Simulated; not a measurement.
# PN: a phonon dispersion with imaginary modes

PN (space group Fm3̄m, No. 225); a = 4.308 Å. The phonons were computed with PBEsol from force constants that density-functional perturbation theory gave on 4 × 4 × 4 wavevectors (a plane-wave cutoff of 420 eV and 12 × 12 × 12 k-points), at the computed lattice constants.

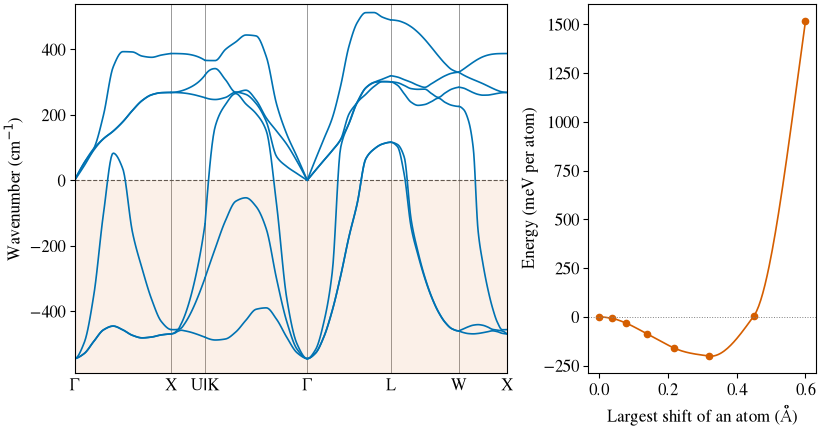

What lies below zero in the plot are imaginary frequencies. Three branches dip below zero; the softest mode has 545i cm⁻¹, at Γ. A static lattice of this kind isn't a minimum of the energy with PBEsol: displacing the atoms along the softest mode lowers it. The right-hand panel shows the energy as the atoms are moved along this pattern in the fixed cell: it falls to −201.2 meV per atom at a shift of about 0.32 Å and then rises again, one side of a double well. Interpolated over the whole Brillouin zone, roughly 36 % of the modes are imaginary. The long-range electric field of polar modes is left out; with it some of the branches near Γ would rise. Vibrations at finite temperature, which this calculation leaves out, can still hold such a structure together.

The structure was drawn up for calculations; no measured crystal of this kind stands behind it.

The run (DFPT phonons, PBEsol, PN, 2 atoms, k-mesh 12×12×12, cutoff 420 eV, q-mesh 4×4×4) took 3.6 min on 4 threads of Arm Neoverse V1, shared host.
